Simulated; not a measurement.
# Rb on Au(100): change of the work function

How does one ordered layer of Rb (hollow site) change the work function of Au(100), and what dipole does each adsorbate carry?

Program: an electronic-structure code. Level of theory: plane-wave DFT, PBE, built-in PAW. Results are calculated unless marked as measured.

### Step 1. The starting structure

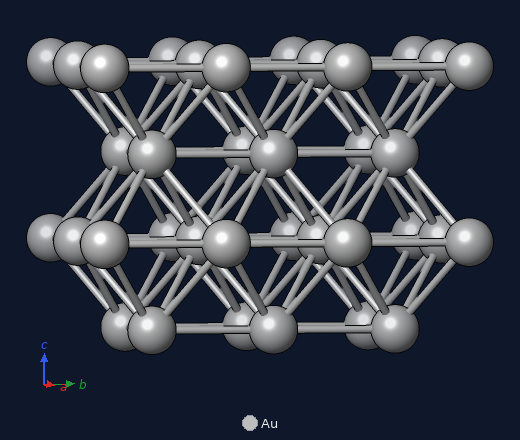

The cell as given, from the side, with the c axis up (gold light grey). 2×3×1 cells are drawn. Some periodic images of atoms are drawn too.

The cell holds 4 atoms: 4 Au. Its edges and angles: a = 2.885 Å, b = 2.885 Å, c = 24.120 Å, α = 90.0°, β = 90.0°, γ = 90.0°. Vacuum lies along c.

### Step 2. The clean slab

The bare slab comes first, as the zero from which every change is counted. The two lowest layers are held at bulk places and the upper ones relax. The dipole correction removes the false field that a one-sided slab makes across the periodic vacuum, so each face gets a flat vacuum level of its own.

File input.yaml:

```yaml
crystal:
  lattice:
    - [2.8849956672, 0.0, 0.0]
    - [0.0, 2.8849956672, 0.0]
    - [0.0, 0.0, 24.12]
  atoms:
    - { symbol: Au, position: [0.5, 0.5, 0.3731343284] }
    - { symbol: Au, position: [0.0, 0.0, 0.4577114428] }
    - { symbol: Au, position: [0.5, 0.5, 0.5422885572] }
    - { symbol: Au, position: [0.0, 0.0, 0.6268656716] }
kpoints:
  mp_grid: { grid: [10, 10, 1] }
hamiltonian:
  xc: pbe
scf:
  occupations: { method: fermi_dirac, width: 0.1 }
  convergence: { dr2_threshold: 1.0e-08 }
efield:
  axis: 3
  dipole_correction: true
  ramp_position: 0.97
  ramp_width: 0.06
relax:
  f_tol: 0.02
  max_steps: 60
  constraints: [{ sites: [0, 1] }]
output:
  write_potential: true
  write_density: true
  volumetric_format: npy
```

Launch:

```console
$ dft run input.yaml --threads 4 --pin off --max-ram 6144MiB --backend cpu --events-out ev --progress --plain --runs-dir out
```

Numbers of over 12 decimals in the logs are rounded to 6 here.

The log of the run:

```text
Engine: dft, aarch64-unknown-linux-gnu
Pseudopotentials: kind: paw
Pseudopotential: Au, paw, valence charge 19, recommended cutoff 420 eV (normal), Au.paw
Functional definition: PBE
  parameter kappa = 0.804
  parameter beta = 0.066725
  exchange = pbe_x(kappa = kappa, mu = beta*pi^2/3)
  correlation = pbe_c(beta = beta)
Crystal: 4 atoms, lattice volume = 200.756 Å³
Basis set: ecut = 420 eV, 3901 PW (Γ), exchange–correlation on 40×40×324 points (8 copies of the dense FFT grid, shifted against one another)
Bands: 46, of which v1, the nominal top of the filled ones, is band 38 counted from 1 (37 counted from 0)
Symmetry: 8 space group operations
k-points: 21 of 100
Non-local potential: Au, projectors of the file, l = 0: 3, l = 1: 2, l = 2: 2, l = 3: 1
PAW form: soft (Blöchl's): semilocal exchange-correlation on the pseudo side does not see the compensation charge
PAW one-centre angular grid: Au, 590 points (default); XC on 64 Gauss nodes
Initial density: superposition of atomic densities (neutral atoms: chi_scale 0, normalization atom), corrected by the library's trained network
Initial wavefunctions: pseudopotential atomic-orbital guess
Functional: x = pbe(κ = 0.804, μ = 0.219515), c = pbe(β = 0.066725)
SCF iter   1: F=—  HF=-52596.391833 eV  |F-HF|=—  |Δ(HF+E_count)|=         —  Δρ=3.01e-3  dr2=2.11e-1  ethr=1.77e-3  p=0.000 e·Å  D=2.95e-13 V/Å  ΔV_dip=-0.00 eV  dr2_dipole=3.71e-8  V_vac-E_F(+/−)=4.70/4.70 eV  ⟨swp⟩=8.4  Hψ=4287  notcnv=0  defer=5
efield: sawtooth ramp at fractional position 0.9700 (set: `efield.ramp_position`, or a place that a band, a saddle search or an elastic batch's reference lends), width 0.0600; the density the first Hamiltonian is built on has a dipole p = 0.000 e·Å; the dipole correction subtracts the counter field D = 2.95e-13 V/Å, which shifts the + side's vacuum level by -0.00 eV against the − side's; the planar-averaged density in the ramp window peaks in size at 5.1e-6 e/Å³
preconditioner: auto → LDOS  [metal: Δε(μ)=0.207 eV  Ē_g=8.805 eV  σ=0.100 eV  W_gap=0.47  n_scr=44 (ndim 8)  ℏωp=17.4 eV  f_vac=0.605  D(μ)=1.37/eV (n_scr^D=8)  β→1.0]
SCF iter   2: F=—  HF=-52596.386553 eV  |F-HF|=—  |Δ(HF+E_count)|=   5.28e-3  Δρ=2.09e-3  dr2=3.57e-2  ethr=2.78e-4  p=-0.000 e·Å  D=-1.45e-5 V/Å  ΔV_dip=0.00 eV  dr2_dipole=5.88e-8  V_vac-E_F(+/−)=5.09/5.09 eV  ⟨swp⟩=2.2  Hψ=1577  notcnv=0  defer=32
SCF iter   3: F=—  HF=-52596.382423 eV  |F-HF|=—  |Δ(HF+E_count)|=   4.13e-3  Δρ=5.81e-4  dr2=1.22e-3  ethr=4.69e-5  p=-0.000 e·Å  D=-6.77e-6 V/Å  ΔV_dip=0.00 eV  dr2_dipole=5.93e-9  V_vac-E_F(+/−)=5.01/5.01 eV  ⟨swp⟩=2.0  Hψ=1391  notcnv=0  defer=32
SCF iter   4: F=—  HF=-52596.382357 eV  |F-HF|=—  |Δ(HF+E_count)|=   6.62e-5  Δρ=1.90e-4  dr2=1.25e-4  ethr=1.61e-6  p=-0.000 e·Å  D=-3.67e-6 V/Å  ΔV_dip=0.00 eV  dr2_dipole=1.11e-9  V_vac-E_F(+/−)=5.03/5.03 eV  ⟨swp⟩=3.0  Hψ=1942  notcnv=0  defer=32
SCF iter   5: F=—  HF=-52596.382351 eV  |F-HF|=—  |Δ(HF+E_count)|=   6.37e-6  Δρ=4.07e-5  dr2=4.53e-6  ethr=1.65e-7  p=-0.000 e·Å  D=-1.01e-6 V/Å  ΔV_dip=0.00 eV  dr2_dipole=3.21e-10  V_vac-E_F(+/−)=5.03/5.03 eV  ⟨swp⟩=2.1  Hψ=1444  notcnv=0  defer=32
SCF iter   6: F=—  HF=-52596.382319 eV  |F-HF|=—  |Δ(HF+E_count)|=   3.18e-5  Δρ=1.71e-5  dr2=8.48e-7  ethr=5.96e-9  p=-0.000 e·Å  D=-2.75e-7 V/Å  ΔV_dip=0.00 eV  dr2_dipole=7.32e-11  V_vac-E_F(+/−)=5.04/5.04 eV  ⟨swp⟩=3.1  Hψ=1939  notcnv=0  defer=30
SCF iter   7: F=—  HF=-52596.382319 eV  |F-HF|=—  |Δ(HF+E_count)|=   1.42e-7  Δρ=4.93e-6  dr2=3.67e-8  ethr=1.12e-9  p=-0.000 e·Å  D=-1.02e-8 V/Å  ΔV_dip=0.00 eV  dr2_dipole=1.02e-11  V_vac-E_F(+/−)=5.04/5.04 eV  ⟨swp⟩=2.0  Hψ=1396  notcnv=0  defer=30
SCF iter   8: F=-52596.382319 eV  HF=-52596.382319 eV  |F-HF|=1.81e-8  |Δ(HF+E_count)|=   6.30e-8  Δρ=1.29e-6  dr2=4.12e-9  ethr=1.32e-11  p=0.000 e·Å  D=6.73e-8 V/Å  ΔV_dip=-0.00 eV  dr2_dipole=4.12e-13  V_vac-E_F(+/−)=5.04/5.04 eV  ⟨swp⟩=10.1  Hψ=6767  notcnv=0
SCF 1 converged in 8 iterations: F = -52596.382319 eV  dr2 = 4.12e-9
  greatest PAW one-centre occupation: 1.000 electrons in one spin orbital (limit 2), on the Au atom at site 2 (counted from 0), in its partial waves of l = 0
relax step   1: F+E_penalty+E_count = -52596.38231929 eV  Δ(F+E_penalty+E_count) = +0.000e0 eV  max|allowed force component| = 3.398e-1 eV/Å  Δτ_max = 0.0000 Å  (8 SCF iters, accepted)
Initial density: handed on by an earlier stage of this run
Initial wavefunctions: those handed on with the density
iter 1 solved again at ethr=8.47e-5 eV; its pass at ethr=3.10e-3 eV (dr2=6.44e-2 eV) is discarded
SCF iter   1: F=—  HF=-52596.435963 eV  |F-HF|=—  |Δ(HF+E_count)|=         —  Δρ=5.45e-3  dr2=6.17e-2  ethr=8.47e-5  p=0.000 e·Å  D=2.49e-6 V/Å  ΔV_dip=-0.00 eV  dr2_dipole=3.62e-4  V_vac-E_F(+/−)=5.06/5.06 eV  ⟨swp⟩=1.9  Hψ=4163  notcnv=0  defer=29
efield: sawtooth ramp at fractional position 0.9700 (set: `efield.ramp_position`, or a place that a band, a saddle search or an elastic batch's reference lends), width 0.0600; the density the first Hamiltonian is built on has a dipole p = 0.000 e·Å; the dipole correction subtracts the counter field D = 2.49e-6 V/Å, which shifts the + side's vacuum level by -0.00 eV against the − side's; the planar-averaged density in the ramp window peaks in size at 7.0e-6 e/Å³
preconditioner: auto → LDOS  [metal: Δε(μ)=0.121 eV  Ē_g=8.793 eV  σ=0.100 eV  W_gap=0.29  n_scr=44 (ndim 8)  ℏωp=17.4 eV  f_vac=0.598  D(μ)=1.50/eV (n_scr^D=8)  β→1.0]
SCF iter   2: F=—  HF=-52596.437860 eV  |F-HF|=—  |Δ(HF+E_count)|=   1.90e-3  Δρ=3.97e-3  dr2=8.39e-2  ethr=8.12e-5  p=0.005 e·Å  D=4.64e-3 V/Å  ΔV_dip=-0.11 eV  dr2_dipole=1.00e-2  V_vac-E_F(+/−)=4.93/5.04 eV  ⟨swp⟩=2.1  Hψ=1696  notcnv=0  defer=29
SCF iter   3: F=—  HF=-52596.420271 eV  |F-HF|=—  |Δ(HF+E_count)|=   1.76e-2  Δρ=7.29e-4  dr2=2.04e-3  ethr=8.12e-5  p=-0.001 e·Å  D=-8.39e-4 V/Å  ΔV_dip=0.02 eV  dr2_dipole=3.80e-4  V_vac-E_F(+/−)=5.07/5.05 eV  ⟨swp⟩=2.0  Hψ=1587  notcnv=0  defer=29
SCF iter   4: F=—  HF=-52596.420157 eV  |F-HF|=—  |Δ(HF+E_count)|=   1.14e-4  Δρ=3.54e-4  dr2=5.55e-4  ethr=2.68e-6  p=-0.001 e·Å  D=-9.16e-4 V/Å  ΔV_dip=0.02 eV  dr2_dipole=7.86e-5  V_vac-E_F(+/−)=5.07/5.05 eV  ⟨swp⟩=2.4  Hψ=1633  notcnv=0  defer=29
SCF iter   5: F=—  HF=-52596.420050 eV  |F-HF|=—  |Δ(HF+E_count)|=   1.08e-4  Δρ=5.57e-5  dr2=1.69e-5  ethr=7.30e-7  p=-0.002 e·Å  D=-1.71e-3 V/Å  ΔV_dip=0.04 eV  dr2_dipole=2.58e-6  V_vac-E_F(+/−)=5.09/5.05 eV  ⟨swp⟩=2.0  Hψ=1447  notcnv=0  defer=29
SCF iter   6: F=—  HF=-52596.420035 eV  |F-HF|=—  |Δ(HF+E_count)|=   1.51e-5  Δρ=2.10e-5  dr2=1.30e-6  ethr=2.22e-8  p=-0.002 e·Å  D=-1.76e-3 V/Å  ΔV_dip=0.04 eV  dr2_dipole=3.38e-7  V_vac-E_F(+/−)=5.09/5.05 eV  ⟨swp⟩=3.1  Hψ=1692  notcnv=0  defer=29
SCF iter   7: F=—  HF=-52596.420033 eV  |F-HF|=—  |Δ(HF+E_count)|=   1.08e-6  Δρ=4.89e-6  dr2=3.70e-8  ethr=1.70e-9  p=-0.002 e·Å  D=-1.81e-3 V/Å  ΔV_dip=0.04 eV  dr2_dipole=2.46e-9  V_vac-E_F(+/−)=5.09/5.05 eV  ⟨swp⟩=2.0  Hψ=1399  notcnv=0  defer=32
SCF iter   8: F=-52596.420034 eV  HF=-52596.420034 eV  |F-HF|=9.74e-9  |Δ(HF+E_count)|=   8.69e-8  Δρ=1.41e-6  dr2=3.67e-9  ethr=1.32e-11  p=-0.002 e·Å  D=-1.82e-3 V/Å  ΔV_dip=0.04 eV  dr2_dipole=7.30e-11  V_vac-E_F(+/−)=5.09/5.05 eV  ⟨swp⟩=10.4  Hψ=6854  notcnv=0
SCF 2 converged in 8 iterations: F = -52596.420034 eV  dr2 = 3.67e-9
relax step   2: F+E_penalty+E_count = -52596.42003359 eV  Δ(F+E_penalty+E_count) = -3.771e-2 eV  max|allowed force component| = 3.102e-2 eV/Å  Δτ_max = 0.1954 Å  (8 SCF iters, accepted)
SCF iter   1: F=—  HF=-52596.420132 eV  |F-HF|=—  |Δ(HF+E_count)|=         —  Δρ=1.43e-4  dr2=6.86e-5  ethr=5.75e-7  p=-0.002 e·Å  D=-1.82e-3 V/Å  ΔV_dip=0.04 eV  dr2_dipole=9.22e-6  V_vac-E_F(+/−)=5.09/5.05 eV  ⟨swp⟩=3.0  Hψ=2210  notcnv=0  defer=30
efield: sawtooth ramp at fractional position 0.9700 (set: `efield.ramp_position`, or a place that a band, a saddle search or an elastic batch's reference lends), width 0.0600; the density the first Hamiltonian is built on has a dipole p = -0.002 e·Å; the dipole correction subtracts the counter field D = -1.82e-3 V/Å, which shifts the + side's vacuum level by +0.04 eV against the − side's; the planar-averaged density in the ramp window peaks in size at 6.2e-6 e/Å³
preconditioner: auto → LDOS  [metal: Δε(μ)=0.120 eV  Ē_g=8.793 eV  σ=0.100 eV  W_gap=0.29  n_scr=44 (ndim 8)  ℏωp=17.4 eV  f_vac=0.598  D(μ)=1.50/eV (n_scr^D=8)  β→1.0]
SCF iter   2: F=—  HF=-52596.420110 eV  |F-HF|=—  |Δ(HF+E_count)|=   2.13e-5  Δρ=9.97e-5  dr2=4.65e-5  ethr=9.03e-8  p=-0.002 e·Å  D=-1.98e-3 V/Å  ΔV_dip=0.05 eV  dr2_dipole=4.55e-6  V_vac-E_F(+/−)=5.09/5.05 eV  ⟨swp⟩=2.1  Hψ=1776  notcnv=0  defer=30
SCF iter   3: F=—  HF=-52596.420092 eV  |F-HF|=—  |Δ(HF+E_count)|=   1.85e-5  Δρ=2.15e-5  dr2=9.19e-7  ethr=6.12e-8  p=-0.002 e·Å  D=-1.88e-3 V/Å  ΔV_dip=0.05 eV  dr2_dipole=2.62e-9  V_vac-E_F(+/−)=5.09/5.05 eV  ⟨swp⟩=2.0  Hψ=1396  notcnv=0  defer=30
SCF iter   4: F=—  HF=-52596.420109 eV  |F-HF|=—  |Δ(HF+E_count)|=   1.75e-5  Δρ=5.59e-6  dr2=6.64e-8  ethr=1.21e-9  p=-0.002 e·Å  D=-1.89e-3 V/Å  ΔV_dip=0.05 eV  dr2_dipole=3.95e-10  V_vac-E_F(+/−)=5.09/5.05 eV  ⟨swp⟩=3.0  Hψ=1851  notcnv=0  defer=30
SCF iter   5: F=-52596.420109 eV  HF=-52596.420109 eV  |F-HF|=2.18e-11  |Δ(HF+E_count)|=   1.30e-8  Δρ=1.37e-6  dr2=6.30e-9  ethr=1.32e-11  p=-0.002 e·Å  D=-1.88e-3 V/Å  ΔV_dip=0.05 eV  dr2_dipole=5.83e-10  V_vac-E_F(+/−)=5.09/5.05 eV  ⟨swp⟩=10.0  Hψ=6682  notcnv=0
SCF 3 converged in 5 iterations: F = -52596.420109 eV  dr2 = 6.30e-9
relax step   3: F+E_penalty+E_count = -52596.42010929 eV  Δ(F+E_penalty+E_count) = -7.570e-5 eV  max|allowed force component| = 4.180e-3 eV/Å  Δτ_max = 0.0054 Å  (5 SCF iters, accepted)
NSCF: frozen V_eff on 21 k-points
the band table was solved once a step of the walk had ended and its energy, with any forces and stress, was formed, with the checks that follow a solve (5338 applications of the Hamiltonian). They found nothing against the state; the energy, forces and stress were not computed again (output.eigenvalues in the input reference)
WARN: The output density's exchange-correlation potential varies sharply where the density is thin. Do not read a vacuum level from v_tot or v_xc, or from such a field of the output density. On a cell that repeats whose density bears no net charge and no dipole along the vacuum's axis use v_es (v_loc + v_h of the components); under efield.dipole_correction with no amplitude use v_es + v_field, which holds any externa [...]
SCF converged after 5 iterations
Free energy (F): -52596.420109 eV
Harris-Foulkes:  -52596.420109 eV  (|F-HF|=2.18e-11)
Internal energy: -52596.372692 eV  (E = F + TS)
E sigma→0 (E₀):  -52596.396400 eV
Entropy (-TS):   -0.047418 eV (-11.854 meV/atom)
Fermi energy:    3.627991 eV
Dipole field:    D = -0.001852 V/Å  (p = -0.002054 e·Å, saw-weighted, corrected)
Work function:   Φ+ = 5.0905 eV   Φ− = 5.0459 eV
Levels:          The Fermi level and band energies are counted from a zero that moves with the ramp; work functions are not
--- Per-component energies (eV) ---
  E_band       = -2092.574937
  E_kinetic    = 2416.931505
  E_local      = -116227.908648  (includes V_loc(G=0)·N_el)
  E_nonlocal   = 297.917602
  E_hartree    = 56982.721586
  E_xc         = -909.295826
  E_vxc        = -1097.002378  (∫ρ·V_xc dr)
  E_paw        = -38827.751313  (= ΣΔE_a)
  E_vpaw       = -1447.957864  (= ΣTr[D̂ρ^β])
  E_aug_tail   = 0.005771  (compensation charges beyond the density's cutoff)
  E_efield     = 0.000002  (sawtooth field / dipole correction)
  E_vefield    = 0.010616  (∫n·V_field dr)
  E_ewald      = 43671.006630
  E_smearing   = -0.047418  (= −TS)
  E_closure    = 0.000000  (closes the sum)
  Σ components = -52596.420109   (vs F -52596.420109, Δ=0.00e0)
--- Forces (eV/Å), atoms counted from 1 ---
  atom   1  Au    -0.00000000    -0.00000000    -0.33440998
  atom   2  Au     0.00000000    -0.00000000     0.33592128
  atom   3  Au    -0.00000000    -0.00000000    -0.00418017
  atom   4  Au     0.00000000    -0.00000000     0.00270838
  max |Σ_I F_I| component: 3.95e-5 eV/Å
--- Band table (eV; the first three rows and the last of 21) ---
  k-point 0: bands = [... 34 lower, 1.2703, 1.6682, 1.7591, 1.8259, 1.8259, 3.0709, 4.8215, 8.4417, ... 4 higher]
  k-point 1: bands = [... 34 lower, 1.4471, 1.5201, 1.6488, 1.6665, 1.8696, 3.4763, 5.3920, 8.5893, ... 4 higher]
  k-point 2: bands = [... 34 lower, 1.2997, 1.3405, 1.6430, 1.8266, 2.0000, 4.3013, 6.6246, 8.9317, ... 4 higher]
  k-point 20: bands = [... 34 lower, 2.4603, 2.5465, 5.9560, 5.9560, 8.1511, 8.1511, 8.8238, 8.8336, ... 4 higher]
--- Relaxed structure (3 steps of the walk, 3 accepted, 0 SCFs on fresh bases) ---
  F+E_penalty+E_count = -52596.42010929 eV   max|allowed force component| = 4.180e-3 eV/Å
  atoms:
    - { symbol: Au, position: [0.5, 0.5, 0.373134] }
    - { symbol: Au, position: [0.0, 0.0, 0.457711] }
    - { symbol: Au, position: [0.5, 0.5, 0.546806] }
    - { symbol: Au, position: [1.2975461373141205e-17, 0.0, 0.634854] }
```

The job ended after 11 s (4 threads of Arm Neoverse V2, shared host; peak memory 0.54 GiB).

Step by step:

```tsv
step	energy less that of the first step (eV)	largest force component (eV/Å)
1	0.0000	0.3398
2	-0.0377	0.0310
3	-0.0378	0.0042
```

The run keeps the 8 symmetry operations that it works with, so distortions that break them were not tested.

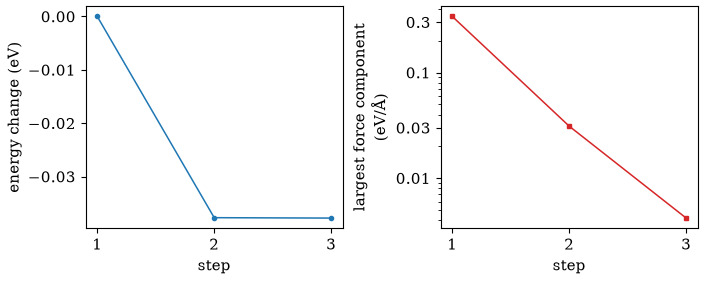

Energy and largest force along the relaxation.

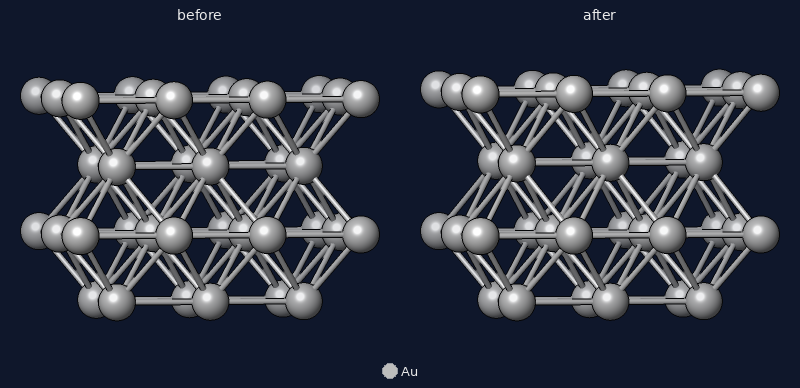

The structure before and after the relaxation, drawn at the same scale.

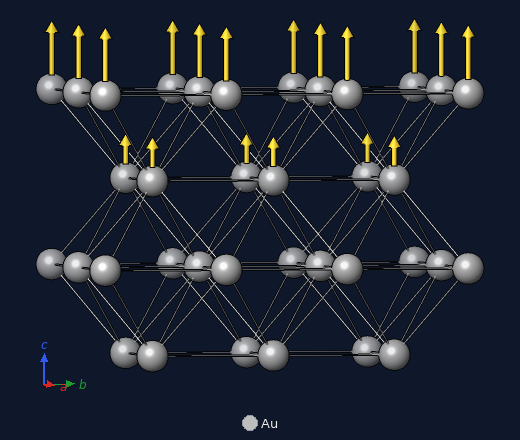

Displacements in the relaxation, exaggerated; the longest in the cell stands for 0.19 Å. 2×3×1 cells are drawn. Some periodic images of atoms are drawn too.

The atoms that moved most (Å):

```tsv
atom	dx	dy	dz	length
Au4	0.000	0.000	0.193	0.193
Au3	0.000	0.000	0.109	0.109
```

This step gave:

| Property | Result |
| --- | --- |
| energy at zero smearing | -52596.3964 eV |
| work function, upper face | 5.091 eV |
| work function, lower face | 5.046 eV |
| dipole along the normal | -0.002054 e·Å |
| step between the vacuum levels | 0.04467 eV |

Running mean over 2.04 Å of the planar mean; the ramp of the sawtooth is left out. The electron's electrostatic potential energy less the Fermi level by z:

```tsv
z (Å)	electron's electrostatic potential energy less the Fermi level (eV)
4	5.05
6	5.00
8	-2.01
10	-8.56
12	-7.75
14	-7.86
16	-4.69
18	5.00
20	5.09
```

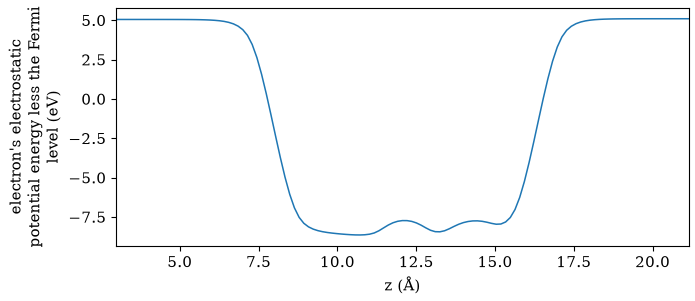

Electron's electrostatic potential energy less the Fermi level, plotted against z.

The relaxation took 3 steps and lowered the energy by 0.038 eV; the largest force on the free atoms ends at 0.0042 eV/Å.

The work function of the upper face is 5.09 eV.

(Continued in part 2 of 4.)

[Logs are printed without paths, hosts, clocks, repeated set-up lines and the standing remarks that a program may print on its own settings, such as how far it seeks lower states.]

[Hosts, paths, dates, database ids (printed as entryN), source tags and the programs' standing remarks are cut or masked in the printed files.]

[Maps of the electrostatic potential energy from the program leave out the sawtooth potential of an applied field or a dipole correction, so their vacuum need not be flat; planar profiles and work functions include it.]
